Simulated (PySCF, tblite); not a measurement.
**C8H15BO: geometry, infrared bands and NMR shifts**

What infrared bands and NMR shifts should C8H15BO (`[BH3-][O+]1C[C@@H]2C=CC[C@@]1(C)C2`) show?

Computed with tblite 0.8.0 and PySCF 2.14.0, with density-fitted response routines of our own, on a single molecule in the gas phase. Atoms count from 0, in the outputs and in this text.

## Step 1: The starting structure

25 atoms, charge 0, multiplicity 1; geometry from: force field or distance geometry start.

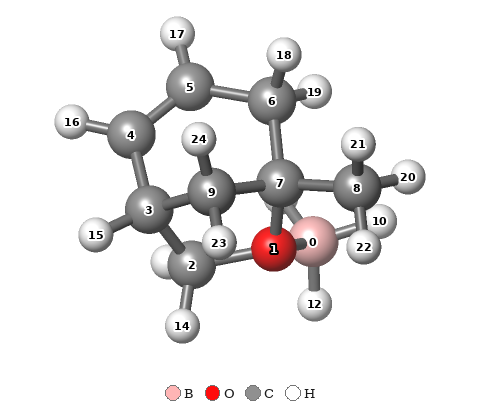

As it starts; boron pink, oxygen red, carbon grey, hydrogen white, atoms numbered.

## Step 2: Optimising the geometry with GFN2-xTB

What the job is given:

```
{"job": {"kind": "relax", "xc": "GFN2-xTB", "basis": "xTB"}, "charge": 0, "multiplicity": 1}
B     -0.917100     0.289500    -2.027900
O     -0.444000     0.876400    -0.735400
C      0.955200     1.220300    -0.759400
C      1.589000     0.668900     0.495800
C      2.053700    -0.757600     0.234500
C      1.138900    -1.731400     0.036800
C     -0.332200    -1.463200     0.276800
C     -0.634000     0.076200     0.458400
C     -2.051400     0.281200     1.014400
C      0.396400     0.611900     1.440200
H     -2.051600    -0.094000    -1.924700
H     -0.236500    -0.610500    -2.394600
H     -0.920200     1.142800    -2.853700
H      1.505900     0.885800    -1.675400
H      1.017000     2.341800    -0.736000
H      2.413700     1.299900     0.898500
H      3.115800    -0.970900     0.146100
H      1.474100    -2.747500    -0.173600
H     -0.611300    -1.995700     1.222100
H     -0.934100    -1.927400    -0.518500
H     -2.815500    -0.172000     0.349700
H     -2.152800    -0.173500     2.021500
H     -2.272100     1.377700     1.109200
H      0.134500     1.633100     1.779900
H      0.567800    -0.037800     2.324500
```

Launch:

```
$ OMP_NUM_THREADS=1 python probes_run.py task.json out
```

The driver reads the jobs from task.json and runs them one after another.

The log of the run:

```text
step      E/eV     max force
  0    -818.10282    2.112
  1    -818.33785    1.167
  2    -818.43257    0.931
  3    -818.47502    0.387
  4    -818.50066    0.278
  5    -818.51576    0.326
  6    -818.52871    0.222
  7    -818.53715    0.213
  8    -818.54452    0.205
  9    -818.55129    0.204
 10    -818.55730    0.158
 11    -818.56149    0.119
 12    -818.56428    0.128
 13    -818.56667    0.132
 14    -818.56901    0.097
 15    -818.57097    0.095
 16    -818.57236    0.072
 17    -818.57325    0.079
 18    -818.57383    0.053
 19    -818.57424    0.045
 20    -818.57462    0.057
 21    -818.57502    0.053
 22    -818.57542    0.045
 23    -818.57575    0.040
 24    -818.57600    0.041
 25    -818.57623    0.034
 26    -818.57647    0.032
 27    -818.57672    0.036
 28    -818.57693    0.027
 29    -818.57708    0.022
 30    -818.57719    0.018
 31    -818.57727    0.017
 32    -818.57732    0.019
 33    -818.57737    0.017
 34    -818.57743    0.016
 35    -818.57750    0.018
 36    -818.57756    0.018
 37    -818.57763    0.017
 38    -818.57769    0.015
 39    -818.57775    0.016
 40    -818.57781    0.013
 41    -818.57786    0.013
 42    -818.57789    0.012
 43    -818.57792    0.012
 44    -818.57794    0.013
 45    -818.57798    0.014
 46    -818.57802    0.015
 47    -818.57806    0.013
 48    -818.57809    0.013
 49    -818.57812    0.014
 50    -818.57817    0.017
 51    -818.57824    0.021
 52    -818.57832    0.020
 53    -818.57839    0.018
 54    -818.57844    0.014
 55    -818.57848    0.014
 56    -818.57851    0.013
 57    -818.57853    0.008
```

Relaxation path: (not every step is listed)

| step | energy from step 0 (eV) | largest force (eV/Å) |
| --- | --- | --- |
| 0 | 0.0000 | 2.1118 |
| 1 | -0.2350 | 1.1668 |
| 2 | -0.3298 | 0.9311 |
| 3 | -0.3722 | 0.3873 |
| 4 | -0.3978 | 0.2780 |
| 5 | -0.4129 | 0.3263 |
| 6 | -0.4259 | 0.2223 |
| 7 | -0.4343 | 0.2130 |
| 8 | -0.4417 | 0.2045 |
| 12 | -0.4615 | 0.1279 |
| 16 | -0.4695 | 0.0725 |
| 20 | -0.4718 | 0.0571 |
| 24 | -0.4732 | 0.0408 |
| 28 | -0.4741 | 0.0266 |
| 32 | -0.4745 | 0.0186 |
| 36 | -0.4747 | 0.0178 |
| 40 | -0.4750 | 0.0132 |
| 44 | -0.4751 | 0.0127 |
| 48 | -0.4753 | 0.0131 |
| 52 | -0.4755 | 0.0197 |
| 53 | -0.4756 | 0.0177 |
| 54 | -0.4756 | 0.0142 |
| 55 | -0.4757 | 0.0139 |
| 56 | -0.4757 | 0.0135 |
| 57 | -0.4757 | 0.0081 |

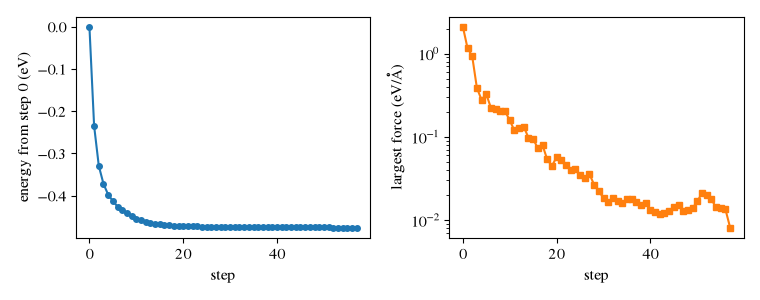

Energy and largest force along the relaxation.

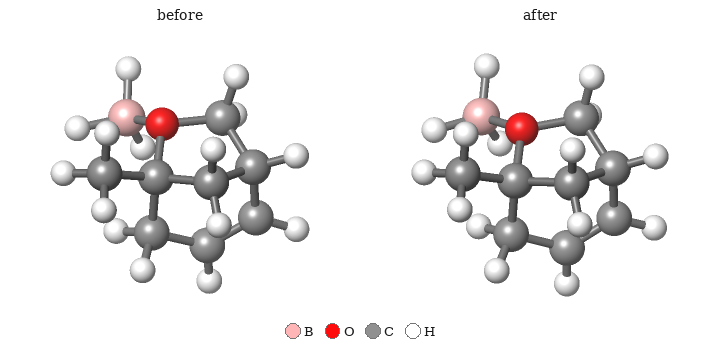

Before and after, at one scale.

Distances of close pairs at the start and the end, largest changes first:

| bond | before (Å) | after (Å) | change (Å) |
| --- | --- | --- | --- |
| B0–O1 | 1.496 | 1.636 | +0.140 |
| C6–C7 | 1.579 | 1.534 | -0.045 |
| C8–H22 | 1.123 | 1.088 | -0.035 |
| C2–H13 | 1.120 | 1.091 | -0.029 |
| C4–C5 | 1.351 | 1.323 | -0.028 |
| C2–H14 | 1.123 | 1.097 | -0.027 |
| C6–H18 | 1.120 | 1.095 | -0.026 |
| C3–H15 | 1.114 | 1.090 | -0.024 |

The end geometry stands in the next job.

## Step 3: Infrared spectrum with GFN2-xTB

What the job is given:

```
{"job": {"kind": "ir", "xc": "GFN2-xTB", "basis": "xTB"}, "charge": 0, "multiplicity": 1}
B     -0.980296     0.266041    -2.126237
O     -0.398708     0.782779    -0.686802
C      0.956294     1.229018    -0.743190
C      1.628369     0.655258     0.509054
C      2.055362    -0.762309     0.239787
C      1.147644    -1.721513     0.160109
C     -0.317716    -1.461552     0.329771
C     -0.614710     0.030108     0.531047
C     -2.044855     0.268996     0.992425
C      0.439954     0.625174     1.466791
H     -2.079208    -0.127344    -1.910829
H     -0.241487    -0.577143    -2.539676
H     -0.962173     1.258254    -2.780130
H      1.419570     0.875951    -1.666021
H      0.950463     2.325609    -0.738992
H      2.459379     1.271759     0.851122
H      3.106338    -0.955759     0.092671
H      1.428299    -2.745739    -0.037466
H     -0.696736    -2.030954     1.184231
H     -0.851575    -1.806779    -0.557499
H     -2.743905    -0.167104     0.285058
H     -2.200461    -0.178171     1.971122
H     -2.243115     1.336467     1.055984
H      0.157248     1.629690     1.784864
H      0.615089     0.003409     2.341941
```

The log of the run:

```text
mode    cm-1     km/mol
  1      76.8      7.43
  2     175.6      0.44
  3     206.2      0.28
  4     231.4      3.40
  5     245.3      3.87
  6     275.8      2.15
  7     284.4      3.61
  8     337.3      2.82
  9     390.5      2.56
 10     410.5      9.17
 11     413.9      0.56
 12     469.3      2.89
 13     502.9     16.10
 14     602.2      6.45
 15     656.1      0.50
 16     740.4      5.21
 17     787.1      9.91
 18     831.4     27.10
 19     884.4     18.46
 20     895.5     13.67
 21     900.1     17.12
 22     903.1     41.79
 23     911.0      2.49
 24     924.4      8.23
 25     948.4      3.67
 26     966.4      1.54
 27     999.7      5.95
 28    1016.9      7.51
 29    1030.6     26.99
 30    1046.6     17.88
 31    1079.7     35.61
 32    1099.9     30.49
 33    1124.4      7.80
 34    1149.5    190.10
 35    1161.2     11.72
 36    1170.7     11.56
 37    1179.4     13.26
 38    1213.0     21.75
 39    1225.7      2.10
 40    1248.6     38.88
 41    1253.9     16.66
 42    1263.5     39.99
 43    1281.4      6.98
 44    1297.4     10.69
 45    1307.7      1.58
 46    1336.1     12.44
 47    1343.2     10.93
 48    1400.5     12.32
 49    1441.7     11.42
 50    1471.0      3.17
 51    1474.1      0.97
 52    1480.8      0.86
 53    1488.2      5.81
 54    1720.3      8.76
 55    2412.4    249.54
 56    2482.6    262.09
 57    2495.7    160.74
 58    2915.9     41.90
 59    2945.8     29.76
 60    2981.7     11.33
 61    2987.6     26.26
 62    2994.4     12.79
 63    2996.9     49.17
 64    3028.4     21.43
 65    3040.8     25.60
 66    3042.4     29.53
 67    3060.3      8.57
 68    3076.8     21.13
 69    3096.6     61.74
```

Which atoms move in the most intense modes:

| cm⁻¹ | km/mol | atoms |
| --- | --- | --- |
| 903 | 41.8 | H12 34 %, H11 22 %, O1 11 % |
| 1150 | 190.1 | H11 28 %, H10 26 %, H12 23 % |
| 2412 | 249.5 | H11 91 % |
| 2483 | 262.1 | H12 70 %, H10 20 % |
| 2496 | 160.7 | H10 72 %, H12 22 % |
| 2916 | 41.9 | H14 91 % |
| 2997 | 49.2 | H19 41 %, H15 39 %, H23 11 % |
| 3097 | 61.7 | H16 76 %, H17 16 % |

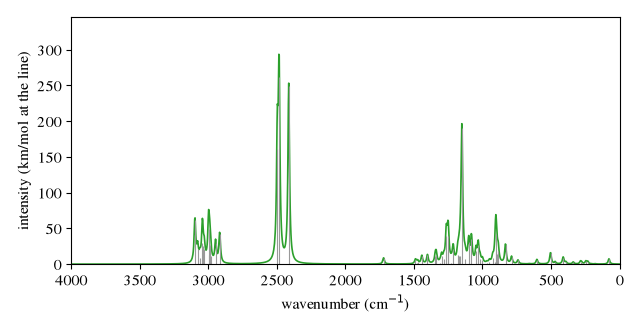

The infrared spectrum from these modes, unscaled. Lines are broadened to a width of 14 cm⁻¹ (Lorentzian).

## Step 4: Nuclear shieldings: PBE0/pcSseg-1

Same as in step 3 but for these lines:

```diff
@@ -1,2 +1,2 @@
-{"job": {"kind": "ir", "xc": "GFN2-xTB", "basis": "xTB"}, "charge": 0, "multiplicity": 1}
+{"job": {"kind": "nmr", "xc": "PBE0", "basis": "pcSseg-1"}, "charge": 0, "multiplicity": 1}
 B     -0.980296     0.266041    -2.126237
```

With the program's defaults for keys left out, this is: GIAO PBE0/pcSseg-1 NMR shielding, non-relativistic, gas phase.

The log of the run:

```text
coarse grid: 20160 points
cycle   1  E = -413.2175989069  dE =  1.459e+00  |g| = 5.269e-01  |ddm| = 4.390e+00
cycle   2  E = -413.2208326512  dE = -3.234e-03  |g| = 5.577e-01  |ddm| = 1.052e+00
cycle   3  E = -413.2894766171  dE = -6.864e-02  |g| = 1.034e-01  |ddm| = 5.271e-01
cycle   4  E = -413.2911277184  dE = -1.651e-03  |g| = 3.900e-02  |ddm| = 9.317e-02
cycle   5  E = -413.2914099830  dE = -2.823e-04  |g| = 7.512e-03  |ddm| = 3.426e-02
cycle   6  E = -413.2914216296  dE = -1.165e-05  |g| = 2.765e-03  |ddm| = 1.070e-02
cycle   7  E = -413.2914234346  dE = -1.805e-06  |g| = 8.488e-04  |ddm| = 3.179e-03
final grid: 192664 points
cycle   8  E = -413.3644450846  dE = -8.181e-05  |g| = 1.479e-02  |ddm| = 6.135e-02
cycle   9  E = -413.3644071831  dE =  3.790e-05  |g| = 2.096e-02  |ddm| = 2.528e-02
cycle  10  E = -413.3644887899  dE = -8.161e-05  |g| = 1.999e-03  |ddm| = 1.513e-02
cycle  11  E = -413.3644897095  dE = -9.196e-07  |g| = 3.207e-04  |ddm| = 2.222e-03
cycle  12  E = -413.3644897277  dE = -1.818e-08  |g| = 1.470e-04  |ddm| = 5.168e-04
cycle  13  E = -413.3644897324  dE = -4.737e-09  |g| = 3.666e-05  |ddm| = 1.762e-04
cycle  14  E = -413.3644897327  dE = -2.855e-10  |g| = 1.333e-05  |ddm| = 4.078e-05
converged SCF energy = -413.3644897327

GIAO shielding tensors (ppm)
atom      isotropic    diamagn.    paramagn.     s11        s22        s33       span
  0 B      107.136     189.828     -82.691     79.342     90.100    151.967     72.625
  1 O      272.684     402.350    -129.666    178.614    300.232    339.205    160.591
  2 C       99.217     244.129    -144.912     54.795     91.705    151.151     96.356
  3 C      148.938     253.993    -105.055    138.406    149.207    159.200     20.794
  4 C       47.071     255.512    -208.440    -64.679     50.632    155.261    219.939
  5 C       50.224     253.304    -203.080    -66.583     56.795    160.461    227.045
  6 C      146.838     248.600    -101.762    129.334    148.858    162.324     32.990
  7 C       98.140     245.625    -147.485     60.842     79.001    154.577     93.735
  8 C      160.486     243.987     -83.501    138.804    155.412    187.242     48.438
  9 C      142.491     250.629    -108.138    126.900    148.776    151.796     24.896
 10 H       28.785      31.757      -2.972     24.992     26.013     35.351     10.359
 11 H       28.959      31.570      -2.610     25.353     26.295     35.230      9.877
 12 H       28.714      30.632      -1.918     25.524     25.851     34.769      9.245
 13 H       27.361      30.187      -2.826     23.048     26.983     32.050      9.002
 14 H       27.338      30.591      -3.253     22.489     25.718     33.807     11.318
 15 H       29.362      32.708      -3.345     24.600     26.673     36.814     12.213
 16 H       25.280      31.077      -5.797     23.635     26.038     26.168      2.533
 17 H       25.699      29.672      -3.973     23.591     26.561     26.946      3.355
 18 H       29.708      31.140      -1.432     24.950     28.584     35.589     10.638
 19 H       28.117      31.114      -2.997     24.510     27.718     32.123      7.612
 20 H       29.348      29.428      -0.079     24.817     28.307     34.921     10.104
 21 H       30.584      29.464       1.120     26.429     28.058     37.266     10.837
 22 H       30.465      29.745       0.720     26.533     27.998     36.865     10.332
 23 H       29.788      32.935      -3.147     25.831     28.260     35.272      9.441
 24 H       29.861      32.181      -2.320     26.771     26.854     35.958      9.188
```

It took 60 s on 1 thread of Arm Neoverse V1, shared host; peak memory 1.1 GiB.

Shifts follow as δ = σ(reference) − σ, with reference shieldings (ppm) from runs at the same level and on the same kind of geometry: 1H TMS 31.72, 13C TMS 186.9, 17O H2O 336.1, 11B BF3·OEt2 100.1. The references are single molecules in the gas phase, so shifts against H2O, NH3, PH3, H3PO4 or CFCl3 are not on the usual liquid scales and can be off by tens of ppm. Atoms listed in one row are averaged.

| atoms | environment | σ (ppm) | δ (ppm) | δ scaled to CDCl3 |
| --- | --- | --- | --- | --- |
| C4 | alkene CH | 47.1 | 139.9 | 134.6 |
| C5 | alkene CH | 50.2 | 136.7 | 131.5 |
| C7 | fully substituted sp3 carbon bonded to O | 98.1 | 88.8 | 84.7 |
| C2 | sp3 CH2 bonded to O | 99.2 | 87.7 | 83.7 |
| C9 | sp3 CH2 in a ring | 142.5 | 44.4 | 41.5 |
| C6 | allylic sp3 CH2 | 146.8 | 40.1 | 37.2 |
| C3 | allylic sp3 CH | 148.9 | 38.0 | 35.2 |
| C8 | methyl carbon | 160.5 | 26.4 | 23.9 |
| H16 | hydrogen on an alkene CH | 25.28 | 6.44 | 6.17 |
| H17 | hydrogen on an alkene CH | 25.70 | 6.02 | 5.78 |
| H14 | hydrogen on an sp3 CH2 bonded to O | 27.34 | 4.38 | 4.23 |
| H13 | hydrogen on an sp3 CH2 bonded to O | 27.36 | 4.36 | 4.21 |
| H19 | hydrogen on an allylic sp3 CH2 | 28.12 | 3.60 | 3.50 |
| H10, H11, H12 | hydrogen on a boron bonded to O | 28.82 | 2.90 | – |
| H15 | hydrogen on an allylic sp3 CH | 29.36 | 2.35 | 2.33 |
| H18 | hydrogen on an allylic sp3 CH2 | 29.71 | 2.01 | 2.00 |
| H23 | hydrogen on an sp3 CH2 in a ring | 29.79 | 1.93 | 1.92 |
| H24 | hydrogen on an sp3 CH2 in a ring | 29.86 | 1.86 | 1.85 |
| H20, H21, H22 | hydrogen on a methyl carbon | 30.13 | 1.58 | 1.60 |
| B0 | boron bonded to O, 3 H | 107.1 | -7.1 | – |
| O1 | donor oxygen of a Lewis adduct | 272.7 | 63.4 | – |

The scaled column applies a straight-line fit of computed shieldings to shifts measured in CDCl3 (root-mean-square error 0.16 ppm for H, 1.9 ppm for C).

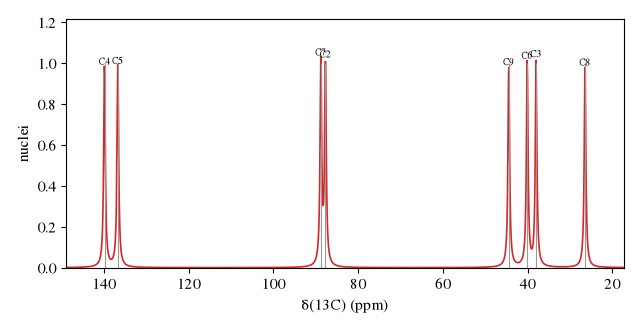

13C lines at the computed shifts, without couplings. Lines are broadened to a width of 0.45 ppm (Lorentzian).

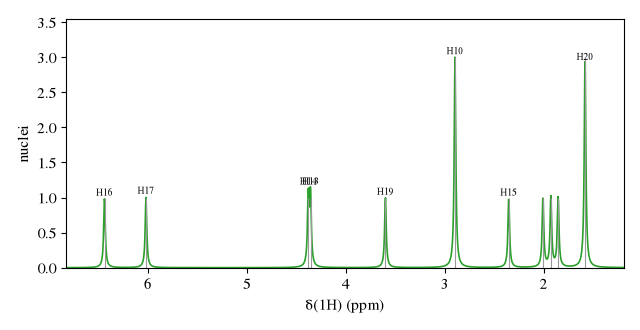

1H lines at the computed shifts, without couplings. Lines are broadened to a width of 0.02 ppm (Lorentzian).

The run also stored atomic charges by several schemes (e):

| atoms | Mulliken | IAO | Hirshfeld | ESP fit |
| --- | --- | --- | --- | --- |
| B0 | -0.02 | -0.32 | -0.07 | -0.09 |
| O1 | -0.55 | -0.19 | 0.02 | -0.05 |
| C2 | 0.22 | -0.06 | 0.03 | -0.34 |
| C3 | -0.36 | -0.13 | -0.03 | 0.43 |
| C4 | -0.06 | -0.18 | -0.05 | -0.45 |
| C5 | -0.13 | -0.15 | -0.04 | -0.10 |
| C6 | -0.04 | -0.28 | -0.07 | -0.19 |
| C7 | -0.28 | 0.23 | 0.11 | 0.58 |
| C8 | -0.09 | -0.42 | -0.12 | -0.63 |
| C9 | -0.04 | -0.27 | -0.08 | -0.58 |

Mulliken charges:

B0 -0.02; O1 -0.55; C2 0.22; C3 -0.36; C4 -0.06; C5 -0.13; C6 -0.04; C7 -0.28; C8 -0.09; C9 -0.04; H10 -0.07; H11 -0.07; H12 -0.05; H13 0.16; H14 0.13; H15 0.11; H16 0.09; H17 0.09; H18 0.13; H19 0.18; H20 0.14; H21 0.11; H22 0.12; H23 0.12; H24 0.14

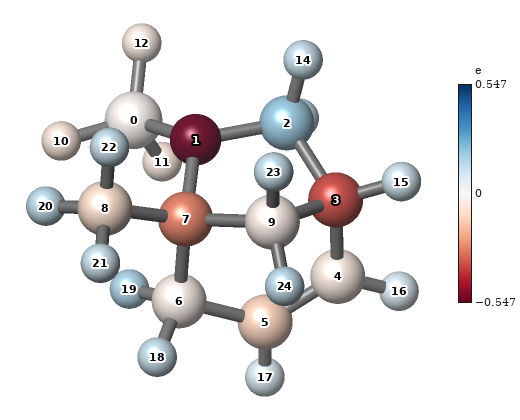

Mulliken charges, as colours on the atoms.

Mayer bond orders: B0–O1 0.45, O1–C2 0.81, C2–C3 0.98, C3–C4 0.97, C4–C5 1.91, C5–C6 1.03, C6–C7 0.97, C7–C8 1.07, C7–C9 0.98, C7–O1 0.71, C9–C3 1.00.

Ring of atoms O1, C2, C3, C7, C9: NICS(0) -7.4, NICS(1) -2.9, NICS(1)zz -5.7 ppm (means of both faces).

Ring of atoms C3, C4, C5, C6, C7, C9: NICS(0) -1.2, NICS(1) -2.9, NICS(1)zz 0.6 ppm (means of both faces).

## Step 5: Summary of results

```
                                                              quantity                                                                 value
                             strongest single infrared mode (GFN2-xTB)                                                 2483 cm⁻¹, 262 km/mol
                                          zero-point energy (GFN2-xTB)                                                        134.1 kcal/mol
                                13C shifts against TMS (PBE0/pcSseg-1)                  139.9, 136.7, 88.8, 87.7, 44.4, 40.1, 38.0, 26.4 ppm
1H shifts against TMS (PBE0/pcSseg-1, means over atoms taken as alike)  6.44, 6.02, 4.38, 4.36, 3.60, 2.90, 2.35, 2.01, 1.93, 1.86, 1.58 ppm
                           11B shifts against BF3·OEt2 (PBE0/pcSseg-1)                                                              -7.1 ppm
                                17O shifts against H2O (PBE0/pcSseg-1)                                                              63.4 ppm
```

In words: The optimisation took 57 steps and gained 0.476 eV; among the close pairs (by a distance rule), B0–O1 changed most, from 1.496 to 1.636 Å. All 69 modes are real, so the xTB geometry is a minimum. The strongest single mode, at 2483 cm⁻¹, moves mainly H12. Unscaled tight-binding wavenumbers are off by several per cent, some by more. Its intensities can rank the bands wrongly.
